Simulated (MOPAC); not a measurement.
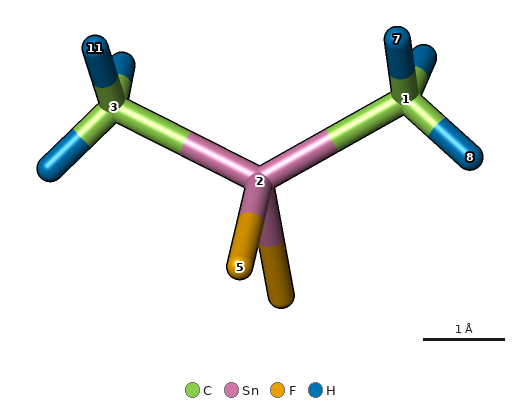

*The input geometry (stick view, seen at a tilt; atoms are numbered from 1 in the order of the input). Sticks mark near contacts.*

Bond lengths as drawn: C–H 1.10 Å, C–Sn 2.08 Å and F–Sn 1.90 Å.

## Run report: C2H6F2Sn, frequency calculation (part 1 of 3)

System: C2H6F2Sn.
Method: MNDO, closed shell (MOPAC 23.2.5).

The geometry was optimised with MNDO.

## Input (mol.mop)
```
MNDO FORCE THERMO(298,398,100) THREADS=1 AUX(PRECISION=6)
C2H6F2Sn charge 0
[CH3][Sn]([CH3])([F])[F]
C     -1.770615 +1     0.510438 +1     0.360848 +1
Sn     0.073611 +1     0.133778 +1    -0.521961 +1
C      1.691031 +1    -0.719565 +1     0.467302 +1
F     -0.231659 +1    -0.862225 +1    -2.114378 +1
F      0.670749 +1     1.744084 +1    -1.341394 +1
H     -2.188230 +1    -0.444258 +1     0.718233 +1
H     -1.618931 +1     1.199658 +1     1.206798 +1
H     -2.443414 +1     0.964573 +1    -0.383464 +1
H      2.535970 +1    -0.814724 +1    -0.232685 +1
H      1.389905 +1    -1.712721 +1     0.836819 +1
H      1.967899 +1    -0.067636 +1     1.311110 +1
```

Hardware: 1 thread of Intel Xeon @ 2.90GHz (Ice Lake), 64 GiB of memory available, shared host.

Launch command:
```bash
mopac mol.mop
```

## Output
```
MOPAC v23.2.5
MNDO CALCULATION RESULTS

 *  MNDO       - The MNDO Hamiltonian to be used
 *  FORCE      - FORCE CALCULATION SPECIFIED
 *  THREADS=1  - MULTI-THREADING NOT USED
 *  AUX        - OUTPUT AUXILIARY INFORMATION
 *  THERMO     - THERMODYNAMIC QUANTITIES TO BE CALCULATED
MNDO FORCE THERMO(298,398,100) THREADS=1 AUX(PRECISION=6)
 C2H6F2Sn charge 0
 [CH3][Sn]([CH3])([F])[F]
   ATOM   CHEMICAL          X               Y               Z
  NUMBER   SYMBOL      (ANGSTROMS)     (ANGSTROMS)     (ANGSTROMS)

     1       C         -1.77061500  *   0.51043800  *   0.36084800  *
     2      Sn          0.07361100  *   0.13377800  *  -0.52196100  *
     3       C          1.69103100  *  -0.71956500  *   0.46730200  *
     4       F         -0.23165900  *  -0.86222500  *  -2.11437800  *
     5       F          0.67074900  *   1.74408400  *  -1.34139400  *
     6       H         -2.18823000  *  -0.44425800  *   0.71823300  *
     7       H         -1.61893100  *   1.19965800  *   1.20679800  *
     8       H         -2.44341400  *   0.96457300  *  -0.38346400  *
     9       H          2.53597000  *  -0.81472400  *  -0.23268500  *
    10       H          1.38990500  *  -1.71272100  *   0.83681900  *
    11       H          1.96789900  *  -0.06763600  *   1.31111000  *

          CARTESIAN COORDINATES

    NO.       ATOM           X           Y           Z

     1         C         -1.7706      0.5104      0.3608
     2        Sn          0.0736      0.1338     -0.5220
     3         C          1.6910     -0.7196      0.4673
     4         F         -0.2317     -0.8622     -2.1144
     5         F          0.6707      1.7441     -1.3414
     6         H         -2.1882     -0.4443      0.7182
     7         H         -1.6189      1.1997      1.2068
     8         H         -2.4434      0.9646     -0.3835
     9         H          2.5360     -0.8147     -0.2327
    10         H          1.3899     -1.7127      0.8368
    11         H          1.9679     -0.0676      1.3111

           Empirical Formula: C2 H6 Sn F2  =    11 atoms

      MOLECULAR POINT GROUP   :   C2v

      RHF CALCULATION, NO. OF DOUBLY OCCUPIED LEVELS = 16

          HEAT OF FORMATION =     -91.026196 KCALS/MOLE

          CARTESIAN COORDINATE DERIVATIVES

   NUMBER  ATOM         X            Y            Z

     1       C     -0.006404    -0.004356     0.014323
     2      Sn     -0.020028    -0.012925     0.029796
     3       C      0.004414     0.028616     0.017249
     4       F     -0.010384     0.002829    -0.019309
     5       F     -0.006484    -0.009567     0.000178
     6       H      0.017795    -0.017909     0.000523
     7       H     -0.007556     0.008397    -0.029992
     8       H      0.035218     0.021395     0.007891
     9       H     -0.000987    -0.010337     0.012162
    10       H      0.002997    -0.016739     0.004120
    11       H     -0.008581     0.010596    -0.036941

 DIPOLE           X         Y         Z       TOTAL
 POINT-CHG.    -2.937     5.554    -0.000     6.283
 HYBRID         0.604    -1.142     0.000     1.292
 SUM           -2.333     4.412     0.000     4.991

          GRADIENT NORM =   0.09496

          MOLECULAR WEIGHT =  186.76

          ROTATIONAL CONSTANTS IN CM(-1)

          A =    0.09777819   B =    0.08825197   C =    0.08388312

           PRINCIPAL MOMENTS OF INERTIA IN UNITS OF 10**(-40)*GRAM-CM**2

          A =      286.2883   B =      317.1913   C =      333.7114

          ORIENTATION OF MOLECULE IN FORCE CALCULATION

    NO.       ATOM         X         Y         Z

     1          C      -2.1224    0.0821    0.0000
     2         Sn      -0.0434    0.0821    0.0000
     3          C       1.1259    1.8013    0.0000
     4          F       0.5424   -1.0255    1.4322
     5          F       0.5425   -1.0254   -1.4322
     6          H      -2.4717    0.6063    0.9038
     7          H      -2.4720    0.6072   -0.9032
     8          H      -2.4855   -0.9576   -0.0004
     9          H       2.1899    1.5170    0.0093
    10          H       0.8818    2.3896    0.8988
    11          H       0.8951    2.3807   -0.9081

    FIRST DERIVATIVES WILL BE USED IN THE CALCULATION OF SECOND DERIVATIVES

          ESTIMATED TIME TO COMPLETE CALCULATION =        0.26 SECONDS

    FOR POINT-GROUP C2v  THERE ARE   4 UNIQUE SYMMETRY FUNCTIONS.

 STEP:   1 TIME =     0.00 SECS, INTEGRAL =      0.00 TIME LEFT: 172799.99
 STEP:   2 TIME =     0.00 SECS, INTEGRAL =      0.01 TIME LEFT: 172799.99
 STEP:   3 TIME =     0.00 SECS, INTEGRAL =      0.01 TIME LEFT: 172799.99
 STEP:   4 TIME =     0.00 SECS, INTEGRAL =      0.01 TIME LEFT: 172799.98
 STEP:   5 TIME =     0.01 SECS, INTEGRAL =      0.02 TIME LEFT: 172799.98
 STEP:   6 TIME =     0.01 SECS, INTEGRAL =      0.03 TIME LEFT: 172799.97
 STEP:   7                       INTEGRAL =      0.03 TIME LEFT: 172799.97
 STEP:   8                       INTEGRAL =      0.03 TIME LEFT: 172799.97
 STEP:   9                       INTEGRAL =      0.03 TIME LEFT: 172799.97
 STEP:  10 TIME =     0.01 SECS, INTEGRAL =      0.04 TIME LEFT: 172799.96
 STEP:  11 TIME =     0.01 SECS, INTEGRAL =      0.04 TIME LEFT: 172799.95
 STEP:  12 TIME =     0.01 SECS, INTEGRAL =      0.05 TIME LEFT: 172799.95
 STEP:  13                       INTEGRAL =      0.05 TIME LEFT: 172799.95
 STEP:  14                       INTEGRAL =      0.05 TIME LEFT: 172799.95
 STEP:  15                       INTEGRAL =      0.05 TIME LEFT: 172799.95
 STEP:  16 TIME =     0.01 SECS, INTEGRAL =      0.06 TIME LEFT: 172799.94
 STEP:  17 TIME =     0.01 SECS, INTEGRAL =      0.07 TIME LEFT: 172799.93
 STEP:  18 TIME =     0.00 SECS, INTEGRAL =      0.07 TIME LEFT: 172799.93
 STEP:  19                       INTEGRAL =      0.07 TIME LEFT: 172799.93
 STEP:  20                       INTEGRAL =      0.07 TIME LEFT: 172799.93
 STEP:  21                       INTEGRAL =      0.07 TIME LEFT: 172799.93
 STEP:  22 TIME =     0.00 SECS, INTEGRAL =      0.07 TIME LEFT: 172799.92
 STEP:  23 TIME =     0.00 SECS, INTEGRAL =      0.07 TIME LEFT: 172799.92
 STEP:  24 TIME =     0.01 SECS, INTEGRAL =      0.08 TIME LEFT: 172799.91
 STEP:  25                       INTEGRAL =      0.08 TIME LEFT: 172799.91
 STEP:  26                       INTEGRAL =      0.08 TIME LEFT: 172799.91
 STEP:  27                       INTEGRAL =      0.08 TIME LEFT: 172799.91
 STEP:  28                       INTEGRAL =      0.08 TIME LEFT: 172799.91
 STEP:  29                       INTEGRAL =      0.08 TIME LEFT: 172799.91
 STEP:  30                       INTEGRAL =      0.08 TIME LEFT: 172799.91
 STEP:  31                       INTEGRAL =      0.08 TIME LEFT: 172799.91
 STEP:  32                       INTEGRAL =      0.08 TIME LEFT: 172799.91
 STEP:  33                       INTEGRAL =      0.08 TIME LEFT: 172799.91

(To convert to Hartree/Bohr^2, multiply by (10^(-21) x N x a0^2)/(4.184 x 627.51) =  0.0642)

           FORCE MATRIX IN MILLIDYNES/ANGSTROM

                  C  1      Sn  2       C  3       F  4       F  5       H  6
 ------------------------------------------------------------------------------
     C    1  13.395589
    Sn    2   1.991833  10.157437
     C    3   0.202387   1.990832  13.395589
     F    4   0.167553   4.624488   0.167529   4.794015
     F    5   0.167521   4.623986   0.167367   0.219989   4.794015
     H    6   5.507785   0.361110   0.020888   0.012070   0.045716   6.197518
     H    7   5.506454   0.361761   0.020917   0.045819   0.012337   0.577529
     H    8   5.525907   0.406975   0.057063   0.007298   0.007288   0.576596
     H    9   0.057506   0.407288   5.525741   0.007246   0.007281   0.005253
     H   10   0.020917   0.361614   5.506454   0.012337   0.045819   0.006845
     H   11   0.021313   0.361953   5.507171   0.045579   0.012102   0.000527

                  H  7       H  8       H  9       H 10       H 11
 ------------------------------------------------------------------
     H    7   6.197518
     H    8   0.576637   6.205455
     H    9   0.005253   0.017648   6.205455
     H   10   0.000527   0.005137   0.576637   6.197518
     H   11   0.006845   0.005269   0.576596   0.577529   6.197518

          HEAT OF FORMATION =     -91.026196 KCALS/MOLE

          ZERO POINT ENERGY      50.304 KCAL/MOL

           NORMAL COORDINATE ANALYSIS (Total motion = 1 Angstrom)

   Root No.       1         2         3         4         5         6         7         8

                 1 A2      1 B1      1 A1      2 B1      2 A2      2 A1      1 B2      3 A1

                  80.8      81.1     151.0     168.7     179.9     205.9     206.4     568.5

           1   -0.0000    0.0000    0.0101    0.0000    0.0000    0.0351   -0.0341    0.1312
           2    0.0000    0.0000    0.0925    0.0000   -0.0000    0.0107    0.0667   -0.0003
           3   -0.0053    0.0057   -0.0000    0.0823    0.0798   -0.0000    0.0000   -0.0000
           4    0.0000    0.0000    0.0069   -0.0000   -0.0000    0.0282   -0.0297   -0.0057
           5    0.0000   -0.0000   -0.0131    0.0000   -0.0000   -0.0532   -0.0157    0.0107
           6    0.0000    0.0005   -0.0000   -0.0258   -0.0000   -0.0000    0.0000    0.0000
           7    0.0000    0.0000   -0.0822    0.0000   -0.0000   -0.0287    0.0360   -0.0734
           8   -0.0000   -0.0000    0.0436   -0.0000    0.0000   -0.0230   -0.0657   -0.1087
           9    0.0053    0.0057    0.0000    0.0822   -0.0798    0.0000   -0.0000   -0.0000
          10   -0.0026    0.0036    0.0085   -0.0193   -0.0814   -0.0895    0.0899   -0.0050
          11   -0.0014   -0.0068   -0.0160    0.0364   -0.0431    0.1691    0.0476    0.0096
          12   -0.0000   -0.0062   -0.0040    0.0113    0.0000    0.2236   -0.0000   -0.0140
          13    0.0026   -0.0036    0.0085    0.0193    0.0814   -0.0895    0.0899   -0.0050
          14    0.0014    0.0068   -0.0160   -0.0364    0.0431    0.1691    0.0476    0.0095
          15   -0.0000   -0.0062    0.0040    0.0113    0.0000   -0.2236    0.0000    0.0140
          16   -0.0023    0.0023    0.0433    0.0657    0.0520    0.0499    0.0040    0.1038
          17    0.1419    0.1395    0.1161    0.0001    0.0035    0.0232    0.0895   -0.0092
          18   -0.0886   -0.0744   -0.0004    0.1083    0.0984   -0.0009    0.0013   -0.0019
          19    0.0023   -0.0023    0.0433   -0.0657   -0.0520    0.0500    0.0040    0.1038
          20   -0.1419   -0.1395    0.1161   -0.0000   -0.0035    0.0232    0.0894   -0.0092
          21   -0.0886   -0.0744    0.0004    0.1083    0.0984    0.0008   -0.0013    0.0019
          22    0.0000    0.0000   -0.0618    0.0000    0.0000   -0.0107   -0.0922    0.1365
          23   -0.0000   -0.0000    0.1179    0.0000   -0.0000    0.0264    0.0881   -0.0058
          24    0.1574    0.1676   -0.0000    0.1089    0.1053   -0.0000    0.0000   -0.0000
          25   -0.0000    0.0000   -0.0629    0.0000   -0.0000   -0.0160    0.0212   -0.0719
          26    0.0000   -0.0000    0.1173   -0.0000    0.0000    0.0238   -0.1257   -0.1161
          27   -0.1573    0.1677    0.0000    0.1088   -0.1053    0.0000   -0.0000   -0.0000
          28    0.1161   -0.1169   -0.1204   -0.0369    0.0321   -0.0474    0.0763   -0.0508
          29   -0.0815    0.0765    0.0293   -0.0543    0.0411   -0.0283   -0.0469   -0.0910
          30    0.0885   -0.0744   -0.0004    0.1083   -0.0985   -0.0008   -0.0013   -0.0019
          31   -0.1160    0.1168   -0.1204    0.0369   -0.0321   -0.0474    0.0763   -0.0508
          32    0.0815   -0.0765    0.0293    0.0543   -0.0411   -0.0283   -0.0469   -0.0910
          33    0.0885   -0.0745    0.0004    0.1083   -0.0985    0.0009    0.0012    0.0019

   Root No.       9        10        11        12        13        14        15        16

                 2 B2      3 B1      4 A1      3 A2      3 B2      4 B1      5 A1      4 B2

                 596.4     698.6     705.2     788.4     789.7     813.7     816.5    1331.4

           1    0.1385   -0.0000   -0.0249    0.0000    0.0043   -0.0000   -0.0023   -0.0310
           2   -0.0038    0.0000   -0.0145    0.0000    0.0306    0.0000    0.0320   -0.0007
           3   -0.0000   -0.0168    0.0000    0.0327   -0.0000   -0.0338    0.0000    0.0000
           4   -0.0267   -0.0000    0.0288    0.0000   -0.0032    0.0000    0.0022   -0.0007
           5   -0.0142    0.0000   -0.0544    0.0000   -0.0017    0.0000   -0.0042   -0.0003
           6    0.0000   -0.0582   -0.0000   -0.0000    0.0000    0.0060   -0.0000    0.0000
           7    0.0746    0.0000    0.0259    0.0000    0.0278    0.0000   -0.0252   -0.0180
           8    0.1167   -0.0000    0.0126   -0.0000   -0.0137   -0.0000    0.0199   -0.0253
           9   -0.0000   -0.0166    0.0000   -0.0327    0.0000   -0.0338   -0.0000    0.0000
          10    0.0013    0.0784   -0.0885   -0.0025    0.0023   -0.0010   -0.0009   -0.0007
          11    0.0007   -0.1481    0.1671   -0.0013    0.0012    0.0019    0.0018   -0.0004
          12    0.0000    0.1893   -0.2116    0.0000   -0.0000   -0.0050   -0.0024   -0.0000
          13    0.0013   -0.0784   -0.0885    0.0025    0.0023    0.0010   -0.0010   -0.0007
          14    0.0007    0.1481    0.1671    0.0013    0.0012   -0.0019    0.0018   -0.0003
          15    0.0000    0.1893    0.2117    0.0000   -0.0000   -0.0050    0.0024   -0.0000
          16    0.1332    0.0892    0.0180   -0.2022   -0.1059    0.2000   -0.1151    0.1484
          17    0.0073   -0.0003    0.0139   -0.0013   -0.0456    0.0013   -0.0428    0.0257
          18   -0.0032    0.0191   -0.0006   -0.0501   -0.0013    0.0482   -0.0029    0.0446
          19    0.1332   -0.0892    0.0180    0.2022   -0.1059   -0.2000   -0.1151    0.1484
          20    0.0073    0.0003    0.0139    0.0013   -0.0456   -0.0012   -0.0429    0.0258
          21    0.0032    0.0191    0.0007   -0.0502    0.0013    0.0482    0.0030   -0.0446
          22    0.0766   -0.0000   -0.1095   -0.0000    0.2280   -0.0000    0.2114    0.1439
          23    0.0142    0.0000    0.0172    0.0000   -0.0525    0.0000   -0.0475   -0.0536
          24    0.0000    0.0188    0.0000   -0.0478   -0.0001    0.0463    0.0000   -0.0000
          25    0.0548    0.0000    0.0472    0.0000    0.0846    0.0000   -0.0793    0.0364
          26    0.0554   -0.0000    0.1004   -0.0000    0.2182   -0.0000   -0.2016    0.1492
          27   -0.0000    0.0190    0.0000    0.0478    0.0000    0.0463   -0.0000   -0.0000
          28    0.0808   -0.0499   -0.0218   -0.1145   -0.0972   -0.1133    0.1001    0.1046
          29    0.1062   -0.0740   -0.0071   -0.1666   -0.0621   -0.1648    0.0712    0.1084
          30    0.0032    0.0192   -0.0006    0.0501    0.0014    0.0482   -0.0030   -0.0446
          31    0.0808    0.0499   -0.0218    0.1146   -0.0972    0.1134    0.1001    0.1046
          32    0.1062    0.0740   -0.0071    0.1666   -0.0620    0.1648    0.0712    0.1084
          33   -0.0032    0.0192    0.0007    0.0501   -0.0013    0.0482    0.0029    0.0446

   Root No.      17        18        19        20        21        22        23        24

                 6 A1      5 B2      7 A1      4 A2      5 B1      5 A2      6 B1      6 B2

                1361.9    1421.6    1421.8    1423.2    1423.2    3308.3    3308.4    3309.7
```

Cost: the MOPAC run behind this (11 atoms in its input) needed 0.12 s on one thread of Intel Xeon Platinum 8375C (Ice Lake). The machine was shared with other jobs, which can slow a run.
